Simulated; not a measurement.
**BH2OF3: geometry relaxation**

- system: BH2OF3
- method: RKS revPBE-D4/def2-SVP

The input holds or restrains some coordinates. It belongs to a series of runs on one base structure; here: pulled along the bonds that form and break, towards end B.

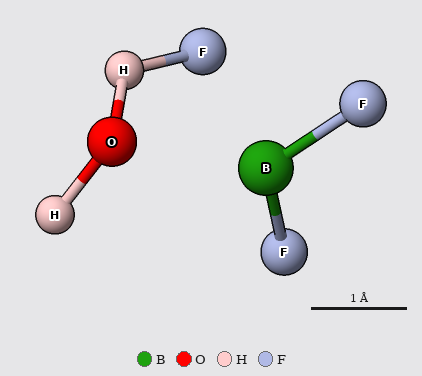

Fig. 1: The starting structure (ball-and-stick view, seen at a tilt).

### Key numbers

```tsv
quantity	value
outcome	converged under the restraints of the input
total energy	−10899.5954 eV
mean-field energy	−10899.2956 eV
largest force (length of the vector) at the end, held atoms and coordinates included	0.702 eV/Å
hardware	1 thread of Arm Neoverse N1, 24 GiB of memory available, shared host
wall time	25 s
peak memory	0.14 GiB
```

### Input
```yaml
crystal:
  periodic: [false, false, false]
  atoms:
    - { symbol: B, position_ang: [0.0, 0.0, 0.0] }
    - { symbol: O, position_ang: [0.0, 0.0, 1.76] }
    - { symbol: H, position_ang: [-0.9095, -0.2814, 2.0971] }
    - { symbol: F, position_ang: [1.1431, 0.0, -0.66] }
    - { symbol: F, position_ang: [-1.1431, 0.0, -0.66] }
    - { symbol: F, position_ang: [0.0726, 1.5356, 0.5108] }
    - { symbol: H, position_ang: [0.0505, 1.068, 1.4702] }
basis:
  gaussian: { orbitals: def2-SVP }
hamiltonian:
  xc: revpbe
  dispersion: d4
relax:
  f_tol: 0.15
  max_steps: 25
  restrain:
    - { distance: [0, 5], at: 1.32, k: 30.0 }
    - { distance: [6, 1], at: 1.01, k: 30.0 }
    - { distance: [0, 1], at: 2.61, k: 30.0 }
    - { distance: [6, 5], at: 2.12, k: 30.0 }
```

Launched with:
```bash
dft run input.yaml --threads 1 --pin off --max-ram 2048MiB --backend cpu --events-out ev --progress --plain --runs-dir out
```

### The program's output
```
The last accepted step is kept in [file] (removed where the run ends without a failure and the disk answers)
Engine: dft, aarch64-unknown-linux-gnu
Functional definition: revPBE
  parameter kappa = 1.245
  parameter beta = 0.06672455060314922
  exchange = pbe_x(kappa = kappa, mu = beta*pi^2/3)
  correlation = pbe_c(beta = beta)
857 factors; their error is unknown
mean field evaluation 1: about -10891.2424 eV, gradient 6.1e1 eV
mean field evaluation 2: about -10876.3559 eV, gradient 1.1e2 eV
mean field evaluation 4: about -10897.0573 eV, gradient 5.2e0 eV
mean field evaluation 8: about -10897.0969 eV, gradient 2.0e-1 eV
mean field evaluation 16: about -10897.0551 eV, gradient 6.0e-4 eV
mean field -10897.05508689 eV, -400.4593881539 hartree, gradient 2.2e-5 eV, S^2 0.000000; 0 other end points of the search recorded, 0 dependent functions left out
the calculation of the forces begins
reference -10897.05512043 eV, -400.4593893864 hartree; 21, 21 occupied and 59, 59 virtual orbitals, 857 factors
relax step   1: F+E_penalty+E_count = -10897.38440958 eV  Δ(F+E_penalty+E_count) = +0.000e0 eV  max|allowed force component| = 5.189e0 eV/Å  E_restraint = 28.94638230 eV  max|allowed force component, restraints' pulls added| = 3.454e1 eV/Å  Δτ_max = 0.0000 Å  (27 SCF iters, accepted)
  distance B 0 - F 5 = 1.6200 Å
  distance H 6 - O 1 = 1.1078 Å
  distance B 0 - O 1 = 1.7600 Å
  distance H 6 - F 5 = 1.0675 Å
these checks for a lower state are left out or cut short: starts, cluster_reference, orbital_swaps, neighbouring_geometries, increment
857 factors; their error is unknown
mean field -10898.08898360 eV, -400.4973831572 hartree, gradient 2.2e-5 eV, S^2 0.000000; 0 other end points of the search recorded, 0 dependent functions left out
the calculation of the forces begins
reference -10898.08901713 eV, -400.4973843894 hartree; 21, 21 occupied and 59, 59 virtual orbitals, 857 factors
relax step   2: F+E_penalty+E_count = -10898.41821817 eV  Δ(F+E_penalty+E_count) = -1.034e0 eV  max|allowed force component| = 4.361e0 eV/Å  E_restraint = 12.67876538 eV  max|allowed force component, restraints' pulls added| = 2.152e1 eV/Å  Δτ_max = 0.1950 Å  (31 SCF iters, accepted)
  distance B 0 - F 5 = 1.5192 Å
  distance H 6 - O 1 = 1.0831 Å
  distance B 0 - O 1 = 2.0702 Å
  distance H 6 - F 5 = 1.4067 Å
these checks for a lower state are left out or cut short: starts, cluster_reference, orbital_swaps, neighbouring_geometries, increment
857 factors; their error is unknown
mean field evaluation 32: about -10898.8273 eV, gradient 1.3e-5 eV
mean field -10898.82730702 eV, -400.5245160427 hartree, gradient 1.7e-5 eV, S^2 0.000000; 0 other end points of the search recorded, 0 dependent functions left out
the calculation of the forces begins
reference -10898.82734117 eV, -400.5245172973 hartree; 21, 21 occupied and 59, 59 virtual orbitals, 857 factors
relax step   3: F+E_penalty+E_count = -10899.14523689 eV  Δ(F+E_penalty+E_count) = -7.270e-1 eV  max|allowed force component| = 3.114e0 eV/Å  E_restraint = 3.13454958 eV  max|allowed force component, restraints' pulls added| = 1.065e1 eV/Å  Δτ_max = 0.1948 Å  (32 SCF iters, accepted)
  distance B 0 - F 5 = 1.3922 Å
  distance H 6 - O 1 = 1.0023 Å
  distance B 0 - O 1 = 2.3438 Å
  distance H 6 - F 5 = 1.7556 Å
these checks for a lower state are left out or cut short: starts, cluster_reference, orbital_swaps, neighbouring_geometries, increment
857 factors; their error is unknown
mean field -10899.19501441 eV, -400.5380290399 hartree, gradient 1.4e-5 eV, S^2 0.000000; 0 other end points of the search recorded, 0 dependent functions left out
the calculation of the forces begins
reference -10899.19504945 eV, -400.5380303277 hartree; 21, 21 occupied and 59, 59 virtual orbitals, 857 factors
relax step   4: F+E_penalty+E_count = -10899.49754441 eV  Δ(F+E_penalty+E_count) = -3.523e-1 eV  max|allowed force component| = 1.480e0 eV/Å  E_restraint = 0.11208135 eV  max|allowed force component, restraints' pulls added| = 2.428e0 eV/Å  Δτ_max = 0.1947 Å  (30 SCF iters, accepted)
  distance B 0 - F 5 = 1.3146 Å
  distance H 6 - O 1 = 0.9764 Å
  distance B 0 - O 1 = 2.5747 Å
  distance H 6 - F 5 = 2.0488 Å
these checks for a lower state are left out or cut short: starts, cluster_reference, orbital_swaps, neighbouring_geometries, increment
857 factors; their error is unknown
mean field -10899.22376915 eV, -400.5390857570 hartree, gradient 1.9e-5 eV, S^2 0.000000; 0 other end points of the search recorded, 0 dependent functions left out
the calculation of the forces begins
reference -10899.22380491 eV, -400.5390870714 hartree; 21, 21 occupied and 59, 59 virtual orbitals, 857 factors
relax step   5: F+E_penalty+E_count = -10899.52587419 eV  Δ(F+E_penalty+E_count) = -2.833e-2 eV  max|allowed force component| = 1.178e0 eV/Å  E_restraint = 0.01366594 eV  max|allowed force component, restraints' pulls added| = 1.105e0 eV/Å  Δτ_max = 0.2000 Å  (30 SCF iters, accepted)
  distance B 0 - F 5 = 1.3320 Å
  distance H 6 - O 1 = 1.0019 Å
  distance B 0 - O 1 = 2.5906 Å
  distance H 6 - F 5 = 2.1020 Å
these checks for a lower state are left out or cut short: starts, cluster_reference, orbital_swaps, neighbouring_geometries, increment
857 factors; their error is unknown
mean field -10899.27374797 eV, -400.5409224447 hartree, gradient 1.4e-5 eV, S^2 0.000000; 0 other end points of the search recorded, 0 dependent functions left out
the calculation of the forces begins
reference -10899.27378315 eV, -400.5409237375 hartree; 21, 21 occupied and 59, 59 virtual orbitals, 857 factors
relax step   6: F+E_penalty+E_count = -10899.57315789 eV  Δ(F+E_penalty+E_count) = -4.728e-2 eV  max|allowed force component| = 1.115e0 eV/Å  E_restraint = 0.01233942 eV  max|allowed force component, restraints' pulls added| = 8.294e-1 eV/Å  Δτ_max = 0.1910 Å  (31 SCF iters, accepted)
  distance B 0 - F 5 = 1.3432 Å
  distance H 6 - O 1 = 1.0022 Å
  distance B 0 - O 1 = 2.6015 Å
  distance H 6 - F 5 = 2.1322 Å
these checks for a lower state are left out or cut short: starts, cluster_reference, orbital_swaps, neighbouring_geometries, increment
857 factors; their error is unknown
mean field evaluation 64: about -10899.2956 eV, gradient 3.1e-4 eV
mean field -10899.29555152 eV, -400.5417237107 hartree, gradient 8.8e-6 eV, S^2 0.000000; 0 other end points of the search recorded, 0 dependent functions left out
the calculation of the forces begins
reference -10899.29558678 eV, -400.5417250062 hartree; 21, 21 occupied and 59, 59 virtual orbitals, 857 factors
relax step   7: F+E_penalty+E_count = -10899.59531690 eV  Δ(F+E_penalty+E_count) = -2.216e-2 eV  max|allowed force component| = 5.764e-1 eV/Å  E_restraint = 0.01096977 eV  max|allowed force component, restraints' pulls added| = 1.021e-1 eV/Å  Δτ_max = 0.1525 Å  (26 SCF iters, accepted)
```

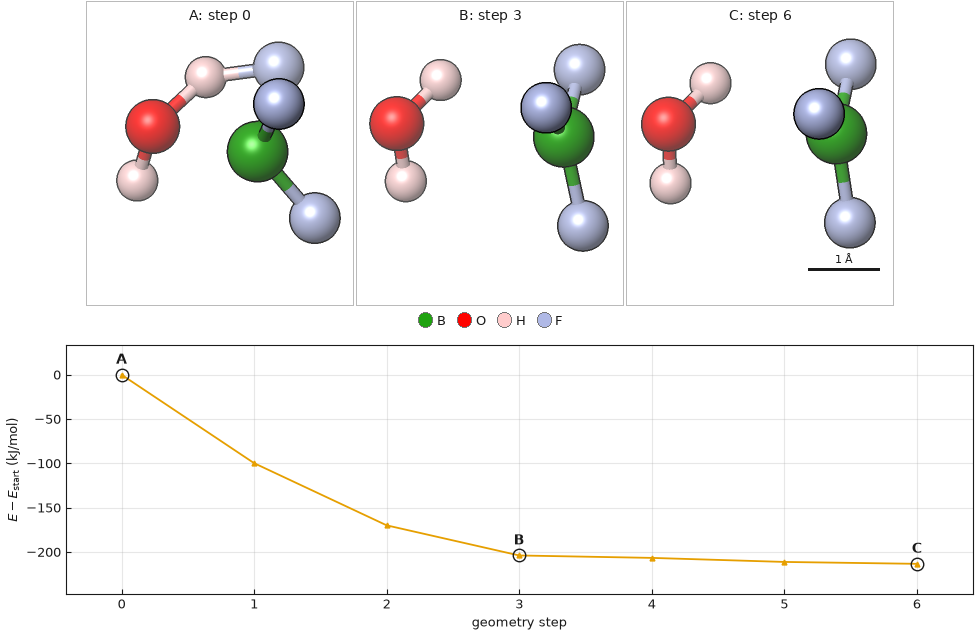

Fig. 2: Frames of the restrained relaxation (ball-and-stick view, seen at a tilt) above the curves, on which the letters mark them (the first geometry is step 0 here and step 1 in the log).

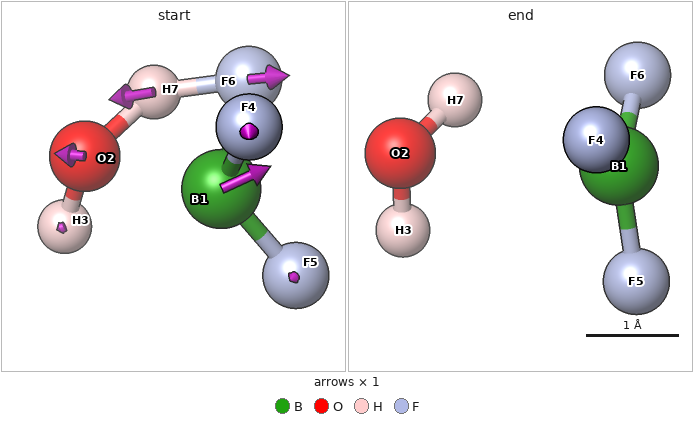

Fig. 3: Before (left) and after (right) the restrained relaxation, at one scale (ball-and-stick view, seen at a tilt). The pink arrows give the displacements, at true length. The energy falls by 213.3 kJ/mol in 6 geometry steps. The largest force component goes from 5.2 to 0.58 eV/Å. The atom that moves furthest after the best rigid fit is B1 (0.61 Å). By element the largest moves are B 0.61 Å, H 0.58 Å, F 0.50 Å, O 0.38 Å. Among the contacts that change: F6–H7 1.068 → 2.124 Å, B1–F6 1.620 → 1.333 Å, O2–H7 1.108 → 0.990 Å, O2–H3 1.010 → 0.978 Å. Bonds break: F6–H7 (1.07 → 2.12 Å). Among the angles that change: F4–B1–F6 96.8° → 120.0°, F5–B1–F6 101.3° → 119.1°, H3–O2–H7 113.4° → 102.0°. (Atoms are counted from 1 in the order of the input.)

```
  distance B 0 - F 5 = 1.3333 Å
  distance H 6 - O 1 = 0.9897 Å
  distance B 0 - O 1 = 2.5987 Å
  distance H 6 - F 5 = 2.1238 Å
857 factors; their error is unknown
mean field -10899.29555152 eV, -400.5417237107 hartree, gradient 8.8e-6 eV, S^2 0.000000; 1 other end points of the search recorded, 0 dependent functions left out
the calculation of the forces begins
reference -10899.29558678 eV, -400.5417250062 hartree; 21, 21 occupied and 59, 59 virtual orbitals, 857 factors
Total energy: -10899.59535215 eV, -400.5527411806 hartree
Atom 0 at     0.057149     0.438616    -0.420088 Å, force     0.020932    -0.462283     0.237256 eV/Å
Atom 1 at     0.009457    -0.067732     2.128359 Å, force    -0.122188     0.576414    -0.381133 eV/Å
Atom 2 at    -0.925491    -0.347110     2.187309 Å, force     0.031689    -0.008915     0.012233 eV/Å
Atom 3 at     1.166072    -0.187649    -0.794598 Å, force    -0.018757     0.023073    -0.033524 eV/Å
Atom 4 at    -1.137711    -0.112056    -0.639739 Å, force     0.001795     0.006268    -0.017864 eV/Å
Atom 5 at     0.119749     1.686709     0.044644 Å, force     0.018207     0.437752    -0.069185 eV/Å
Atom 6 at    -0.075623     0.911422     2.012215 Å, force     0.068321    -0.572309     0.252216 eV/Å
Dipole moment:    -0.321547     0.169122     0.142582 e Å
```

### Trajectory as extended XYZ (Å, eV, eV/Å), 7 frames, from step=1 to step=7
```
7
Properties=species:S:1:pos:R:3:forces:R:3 step=1 energy=-10897.38441
B     0.0000    0.0000    0.0000    0.3275   4.1114   1.8664
O     0.0000    0.0000    1.7600   -1.4028  -5.1890   0.7713
H    -0.9095   -0.2814    2.0971    1.2998   0.3223  -0.4109
F     1.1431    0.0000   -0.6600    1.0117  -2.0802  -0.1893
F    -1.1431    0.0000   -0.6600   -1.1015  -1.6469  -0.0399
F     0.0726    1.5356    0.5108    0.0933   4.3415  -3.3243
H     0.0505    1.0680    1.4702   -0.2280   0.1409   1.3267
7
Properties=species:S:1:pos:R:3:forces:R:3 step=2 energy=-10898.41822
B     0.0071    0.1352   -0.1110    0.5333   4.3610   0.5300
O     0.0063   -0.0298    1.9526    0.0729   0.2733  -1.5348
H    -0.9254   -0.2969    2.1195    0.1750   0.4356   0.0665
F     1.1737   -0.0402   -0.7029    0.4667  -1.8482  -0.0085
F    -1.1683   -0.0302   -0.6961   -0.4812  -1.4453   0.2782
F     0.0758    1.5847    0.3386   -0.3102  -0.1382  -0.3006
H     0.0443    0.9994    1.6173   -0.4565  -1.6382   0.9691
7
Properties=species:S:1:pos:R:3:forces:R:3 step=3 energy=-10899.14524
B     0.0154    0.2709   -0.2411    0.2931   3.1136  -0.1315
O     0.0160   -0.0444    2.0813    0.0599   0.2628  -0.9759
H    -0.9312   -0.2882    2.1230    0.0296   0.2644   0.1245
F     1.1905   -0.0725   -0.7139    0.4658  -1.7084  -0.2038
F    -1.1813   -0.0568   -0.6997   -0.2475  -1.2715   0.1813
F     0.0706    1.5980    0.1758   -0.3565   0.0889   0.3547
H     0.0337    0.9152    1.7927   -0.2444  -0.7498   0.6507
7
Properties=species:S:1:pos:R:3:forces:R:3 step=4 energy=-10899.49754
B     0.0223    0.4031   -0.3838    0.2960  -0.7696  -0.3867
O     0.0185   -0.0818    2.1448   -0.1266  -0.0819  -0.4390
H    -0.9384   -0.2828    2.1285    0.0317   0.0053   0.0964
F     1.2092   -0.1300   -0.7102   -0.8299  -0.4178  -0.0686
F    -1.1898   -0.1034   -0.6802    0.7835  -0.2751   0.0906
F     0.0611    1.6403    0.0590   -0.1588   1.4802   0.4519
H     0.0306    0.8769    1.9600    0.0041   0.0588   0.2553
7
Properties=species:S:1:pos:R:3:forces:R:3 step=5 energy=-10899.52587
B     0.0492    0.3801   -0.4317   -0.2158   0.0480   0.3927
O    -0.0251   -0.0798    2.1167    0.1182   0.8542  -0.0316
H    -0.9966   -0.1819    2.0944    0.0028   0.0059   0.0553
F     1.1960   -0.0996   -0.8852   -0.0148  -0.3196  -0.1086
F    -1.1321   -0.1889   -0.6817    0.2172  -0.2191  -0.0928
F     0.0454    1.5760    0.1550    0.0260   0.8086  -0.2262
H     0.0768    0.9164    2.1505   -0.1336  -1.1780   0.0113
7
Properties=species:S:1:pos:R:3:forces:R:3 step=6 energy=-10899.57316
B     0.0553    0.4326   -0.4003    0.0254   0.0026   0.0589
O    -0.0329   -0.1356    2.1368    0.0923   1.1149  -0.5570
H    -1.0044   -0.2481    2.1851    0.1009   0.0351  -0.0153
F     1.1962   -0.1238   -0.7918   -0.1127  -0.0664   0.0694
F    -1.1188   -0.1598   -0.6060    0.0095  -0.1156  -0.0339
F     0.0604    1.7079    0.0214    0.0397   0.0610   0.0458
H     0.0578    0.8489    1.9729   -0.1552  -1.0316   0.4320
7
Properties=species:S:1:pos:R:3:forces:R:3 step=7 energy=-10899.59532
B     0.0571    0.4386   -0.4201    0.0209  -0.4623   0.2373
O     0.0095   -0.0677    2.1284   -0.1222   0.5764  -0.3811
H    -0.9255   -0.3471    2.1873    0.0317  -0.0089   0.0122
F     1.1661   -0.1876   -0.7946   -0.0188   0.0231  -0.0335
F    -1.1377   -0.1121   -0.6397    0.0018   0.0063  -0.0179
F     0.1197    1.6867    0.0446    0.0182   0.4378  -0.0692
H    -0.0756    0.9114    2.0122    0.0683  -0.5723   0.2522
```
